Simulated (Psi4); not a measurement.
# B2PLYP/def2-TZVP (density fitting, density fitting for correlation, sweep point 4) run of C4H6 (1-butyne)

Aim: the vertical ionisation energy of C4H6 (1-butyne) at B2PLYP/def2-TZVP (density fitting, density fitting for correlation, sweep point 4), from 2 runs. 

The results are computed with Psi4 1.11.

4 further runs of the same task are left out: 4 set aside as unsound or not needed.

## 1. Starting point

C4H6: 10 atoms, total charge 0, spin state singlet. SMILES: `C#CCC`. The shape is that of a PBE0-D4/def2-TZVP optimisation.

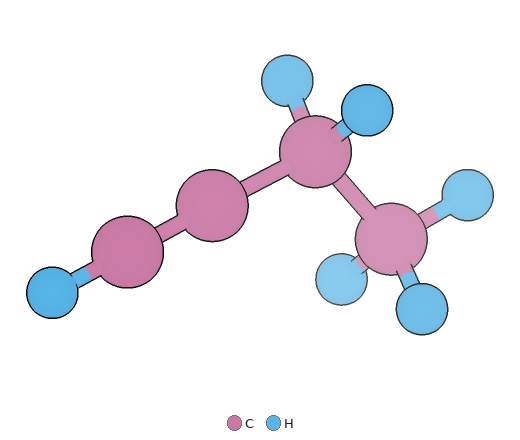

The structure, seen from a chosen angle (carbon pink, hydrogen blue).

## 2. A single-point energy at B2PLYP/def2-TZVP (density fitting, density fitting for correlation, sweep point 4)

calc.py reads:

```python
import psi4

psi4.set_memory(1600000000)
psi4.set_num_threads(1)
psi4.set_output_file('output.dat', False)

m = psi4.geometry("""
0 1
C     -0.710750     1.680210    -1.381330
C     -0.058400     0.889370    -0.756470
C      0.705410    -0.079680     0.011620
C     -0.176980    -0.989860     0.861700
H     -1.283760     2.383410    -1.937480
H      1.308110    -0.680710    -0.677310
H      1.415170     0.455960     0.650710
H      0.435830    -1.700320     1.420050
H     -0.763300    -0.406590     1.573470
H     -0.871330    -1.551790     0.235040
symmetry c1
""")

psi4.set_options({
    'basis': 'def2-TZVP',
    'puream': True,
    'scf_type': 'df',
    'num_frozen_docc': 4,
    'dft_radial_points': 50,
    'dft_spherical_points': 194,
})

energy_value = psi4.energy("B2PLYP")
print('E =', round(energy_value, 9))
```

Started as:

```
python calc.py
```

output.dat:

```text
[...]
  Running in c1 symmetry.
[...]
  Nuclear repulsion =  103.209979251937085
[...]
  Multiplicity = 1
[...]
  Nalpha       = 15
  Nbeta        = 15
[...]
    Number of basis functions: 160
[...]
   @DF-RKS iter   1:  -155.40505467150700   -6.00803e-01   4.39294e-03 ADIIS/DIIS
[...]
   @DF-RKS iter   8:  -155.66325391946620   -7.73838e-08   4.00210e-07 DIIS
[...]
    Orbital Energies [Eh]
    ---------------------
    Doubly Occupied:
       1A    -10.638244     2A    -10.614896     3A    -10.611501
       4A    -10.601938     5A     -0.921000     6A     -0.839960
       7A     -0.742003     8A     -0.607370     9A     -0.545290
      10A     -0.534106    11A     -0.468744    12A     -0.439200
      13A     -0.430029    14A     -0.319920    15A     -0.318750
[...]
  @DF-RKS Final Energy:  -155.66325391946620
   => Energetics <=
    Nuclear Repulsion Energy =            103.2099792519370851
    One-Electron Energy =                -412.2429612264596130
    Two-Electron Energy =                 164.8154949088093701
    DFT Exchange-Correlation Energy =     -11.4457668537530584
    Empirical Dispersion Energy =           0.0000000000000000
    VV10 Nonlocal Energy =                  0.0000000000000000
    Total Energy =                       -155.6632539194662002
[...]
 Multipole Moments:
 ------------------------------------------------------------------------------------
     Multipole            Electronic (a.u.)      Nuclear  (a.u.)        Total (a.u.)
 ------------------------------------------------------------------------------------
 L = 1.  Multiply by 2.5417464519 to convert [e a0] to [Debye]
 Dipole X            :         -0.3657867            0.5010480            0.1352614
 Dipole Y            :          2.8985224           -3.1222669           -0.2237445
 Dipole Z            :         -2.4514510            2.6319592            0.1805082
 Magnitude           :                                                    0.3177113
[...]
```

Standard output:

```text
E = -155.874131181
```

Wall time 9 s (1 thread of Intel Xeon at 2.70GHz, shared host); peak memory 0.66 GiB.

## 3. The doublet cation

run.py reads:

```python
import psi4

psi4.set_memory(1600000000)
psi4.set_num_threads(1)
psi4.set_output_file('c4h6.out', False)

m = psi4.geometry("""
1 2
C     -0.710750     1.680210    -1.381330
C     -0.058400     0.889370    -0.756470
C      0.705410    -0.079680     0.011620
C     -0.176980    -0.989860     0.861700
H     -1.283760     2.383410    -1.937480
H      1.308110    -0.680710    -0.677310
H      1.415170     0.455960     0.650710
H      0.435830    -1.700320     1.420050
H     -0.763300    -0.406590     1.573470
H     -0.871330    -1.551790     0.235040
symmetry c1
""")

options = {'reference': 'uks', 'puream': True, 'scf_type': 'df', 'num_frozen_docc': 4, 'dft_radial_points': 50, 'dft_spherical_points': 194, 'maxiter': 100}
psi4.set_options(options)

e, wfn = psi4.energy("b2plyp/def2-TZVP", molecule=m, return_wfn=True)
print(f'b2plyp/def2-TZVP energy: {e:.10f} Eh')
```

Started as:

```
python run.py
```

c4h6.out:

```text
[...]
  Running in c1 symmetry.
[...]
  Nuclear repulsion =  103.209979251937085
[...]
  Multiplicity = 2
[...]
  Nalpha       = 15
  Nbeta        = 14
[...]
    Number of basis functions: 160
[...]
   @DF-UKS iter   1:  -155.15115242793564   -3.46901e-01   3.37857e-03 DIIS/ADIIS
[...]
   @DF-UKS iter  10:  -155.30761228239879   -1.86359e-07   9.47865e-07 DIIS
[...]
   @S^2 Observed:                7.536707095E-01
[...]
    Orbital Energies [Eh]
    ---------------------
    Alpha Occupied:
       1A    -10.957289     2A    -10.945134     3A    -10.866071
       4A    -10.791646     5A     -1.224577     6A     -1.112920
       7A     -0.955753     8A     -0.893442     9A     -0.793076
      10A     -0.765984    11A     -0.693366    12A     -0.668390
      13A     -0.627610    14A     -0.611162    15A     -0.610000
    Alpha Virtual:
      16A     -0.189350    17A     -0.166308    18A     -0.098216
      19A     -0.076242    20A     -0.037624    21A     -0.030162
      22A     -0.025543    23A      0.001289    24A      0.009099
      25A      0.028073    26A      0.059343    27A      0.059579
[...]
  @DF-UKS Final Energy:  -155.30761228239879
   => Energetics <=
    Nuclear Repulsion Energy =            103.2099792519370851
    One-Electron Energy =                -404.6757304929727752
    Two-Electron Energy =                 157.4590978720973169
    DFT Exchange-Correlation Energy =     -11.3009589134604020
    Empirical Dispersion Energy =           0.0000000000000000
    VV10 Nonlocal Energy =                  0.0000000000000000
    Total Energy =                       -155.3076122823987930
[...]
 Multipole Moments:
 ------------------------------------------------------------------------------------
     Multipole            Electronic (a.u.)      Nuclear  (a.u.)        Total (a.u.)
 ------------------------------------------------------------------------------------
 L = 1.  Multiply by 2.5417464519 to convert [e a0] to [Debye]
 Dipole X            :         -0.6641517            0.5010480           -0.1631037
 Dipole Y            :          4.0371862           -3.1222669            0.9149192
 Dipole Z            :         -3.4022891            2.6319592           -0.7703298
 Magnitude           :                                                    1.2070990
[...]
```

On the terminal:

```text
b2plyp/def2-TZVP energy: -155.4987609950 Eh
```

It took 14 s on 1 thread of Intel Xeon at 2.70GHz, shared host; peak memory 0.66 GiB.

## 4. Results

At B2PLYP/def2-TZVP (density fitting, density fitting for correlation, sweep point 4), 4 core orbitals frozen:

```
                                                                quantity          value
                                              singlet C4H6: total energy  -155.87413 Eh
                         singlet C4H6: HOMO energy (SCF part's orbitals)       -8.67 eV
                         singlet C4H6: LUMO energy (SCF part's orbitals)        1.94 eV
                       singlet C4H6: HOMO–LUMO gap (SCF part's orbitals)       10.61 eV
                                            doublet cation: total energy  -155.49876 Eh
doublet cation: HOMO energy (SCF part's orbitals) (highest over α and β)      -16.37 eV
 doublet cation: LUMO energy (SCF part's orbitals) (lowest over α and β)      -10.72 eV
                                                    doublet cation: ⟨S²⟩          0.754
                      vertical ionisation energy (to the doublet cation)      10.214 eV
```

In words: Removing an electron at fixed nuclei costs 10.21 eV (236 kcal/mol). The negative HOMO energy of the first species, 8.67 eV, lies 1.54 eV below that difference.
